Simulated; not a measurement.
# The band structure of ZrSi₂N₄ monolayer in an electric field

ZrSi₂N₄ monolayer, with a = 3.030 Å in the plane. Computed with PBE (a plane-wave cutoff of 420 eV and 18 × 18 × 1 k-points). The field stands at right angles to the layer. Each panel has its zero at its own valence-band top.

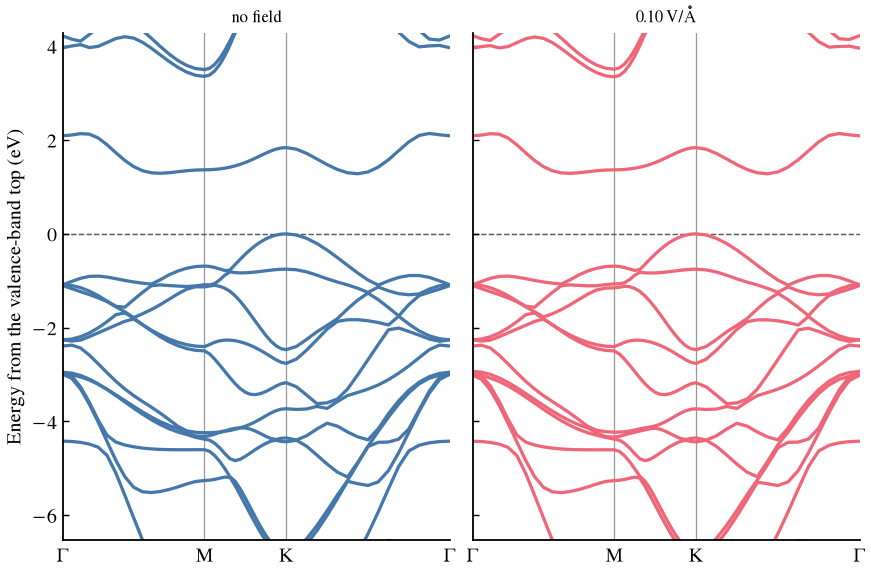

```
   field  gap on the path (eV)  smallest vertical gap (eV)  valence top                               conduction bottom
no field                  1.28                        1.80            K  between K and Γ (about 44 % of the way from K)
0.10 V/Å                  1.28                        1.80            K  between K and Γ (about 44 % of the way from K)
```

The gap on this path changes by less than 0.01 eV. Gaps from PBE tend to fall short of measured ones, often by a third or more.

What the underlying runs cost (PBE-D3(BJ), ZrSi2N4, 7 atoms, k-mesh 18×18×1, cutoff 420 eV), all on 2 threads of Arm Neoverse V2, shared host:

| run | wall time |
| --- | --- |
| SCF, bands and DOS | 20 s |
| SCF and bands | 22 s |
